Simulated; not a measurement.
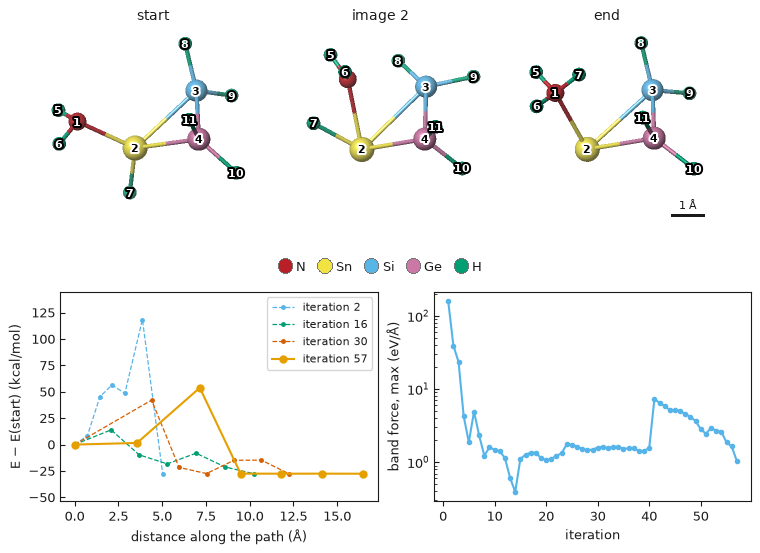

A search for the minimum-energy path of SnGeSiNH7 by the nudged elastic band. Images are numbered from 0 (start) to 6 (end). The plot follows the band through its iterations. Style: ball-and-stick. Shown from a free direction.

Method: RKS PBE0-D4/def2-SVP. Set-up: 5 movable images; climbing image; force threshold 0.03 eV/Å; iteration limit 57; starting path through a guess of the saddle point.

Question: Judge this run.

Answer: The result isn't final. The band hadn't converged when the run stopped after 57 iterations. The largest component of the band force went from 160 to 1 eV/Å. The barrier read from it is provisional: over the last two iterations the highest image moved from 54.9 kcal/mol to 53.8 kcal/mol. The first iteration put the highest image at 549.7 kcal/mol. The energy climbs by 53.8 kcal/mol to image 2 and then falls by 81.4 kcal/mol, so the end point sits at −27.6 kcal/mol.

Cost: 20 min on 2 threads of AMD EPYC 7R43 64-Core Processor (Zen 3), on a shared host, peak memory 0.42 GiB.
